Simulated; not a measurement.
Run report: WCl$_{4}$O (charge −1), single-point calculation

WCl$_{4}$O, charge −1, multiplicity 2, computed with BLYP/def2-SVP, UKS, core potentials def2-SVP.

The geometry was optimised with PBE0/def2-SVP.

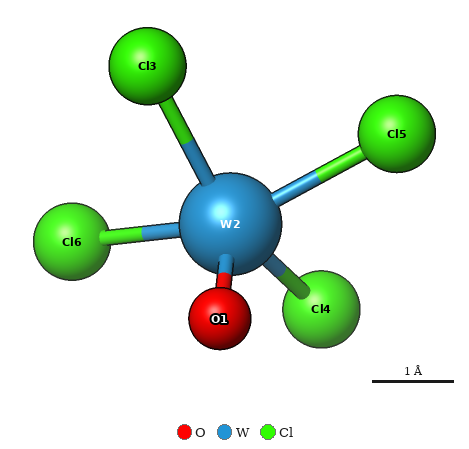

*The structure (ball-and-stick view, seen at a tilt; atoms are numbered from 1 in the order of the input). Sticks mark near contacts.*

Bond lengths as drawn: Cl–W 2.37 Å and O–W 1.68 Å.

Input:
```yaml
crystal:
  periodic: [false, false, false]
  atoms:
    - {symbol: O, position_ang: [-0.010362, -1.821163, 0.195012]}
    - {symbol: W, position_ang: [-0.000900, -0.149971, 0.015817]}
    - {symbol: Cl, position_ang: [1.968540, 0.604412, 1.099774]}
    - {symbol: Cl, position_ang: [-1.962891, 0.381294, -1.205188]}
    - {symbol: Cl, position_ang: [1.160560, 0.277653, -2.006740]}
    - {symbol: Cl, position_ang: [-1.154957, 0.707784, 1.901326]}
basis:
  gaussian:
    orbitals: def2-SVP
total_charge: -1
magnetization:
  spin_polarized: true
  initial_magnetization: 1
hamiltonian:
  xc: {name: BLYP}
```

Run as:
```bash
dft run run.yaml --threads 8 --pin off --max-ram 17400MiB --events-out events.jsonl --progress --plain --runs-dir runs
```

Log:
```
Functional definition: BLYP
  name "BLYP"
  parameter beta = 0.0042
  parameter a = 0.04918
  parameter b = 0.132
  parameter c = 0.2533
  parameter d = 0.349
  exchange = b88_x(beta = beta)
  correlation = lyp_c(a = a, b = b, c = c, d = d)
1230 factors; their error is unknown
mean field evaluation 1: about -53947.7089 eV, gradient 4.3e1 eV
mean field evaluation 2: about -53752.0206 eV, gradient 1.9e2 eV
mean field evaluation 4: about -53954.2103 eV, gradient 1.1e1 eV
mean field evaluation 8: about -53954.8829 eV, gradient 1.2e-1 eV
mean field evaluation 16: about -53954.8036 eV, gradient 1.2e-3 eV
mean field -53954.80357707 eV, -1982.8024595778 hartree, gradient 3.0e-5 eV, S^2 0.752878; 0 other end points of the search recorded, 0 dependent functions left out
reference -53954.80398702 eV, -1982.8024746434 hartree; 46, 45 occupied and 72, 73 virtual orbitals, 1230 factors
Total energy: -53954.80398702 eV, -1982.8024746434 hartree
```

Key numbers:

```csv
quantity,value
outcome,converged
total energy,−1982.802475 hartree
basis functions,118
⟨S²⟩,0.753
SCF solution under orbital rotations,stable
hardware,"8 threads of Arm Neoverse V2, 24 GiB of memory available, shared host"
wall time,1.4 s (CPU time 9.4 s)
peak memory,0.24 GiB
```
